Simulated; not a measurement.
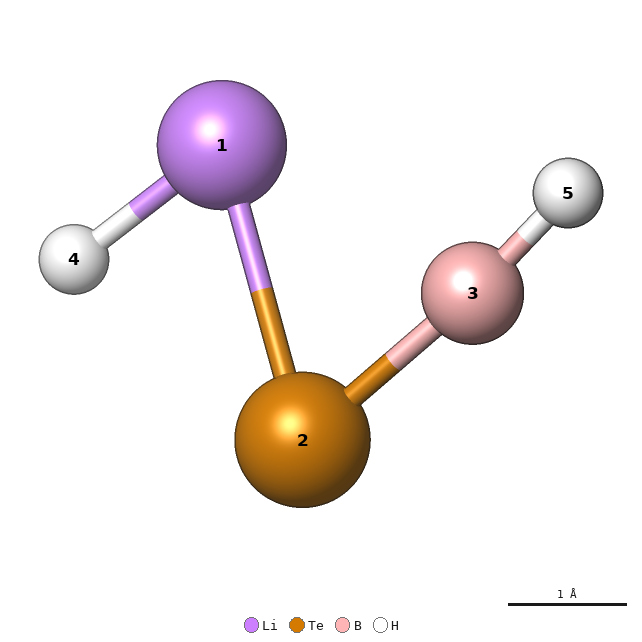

The atoms are numbered. Computed geometry: PBE-D4/def2-SVP optimisation. No frequency run is at hand to confirm it as a minimum.

List the bonds and their lengths.

| bond | length (Å) |
| --- | --- |
| Li1–Te2 | 2.624 |
| Li1–H4 | 1.645 |
| Te2–B3 | 1.968 |
| B3–H5 | 1.205 |

The calculation behind this (5 atoms in its input) needed 20 s (wall time) on 2 threads of Arm Neoverse V1. The host was shared, so the time is rough. The program was a development build.
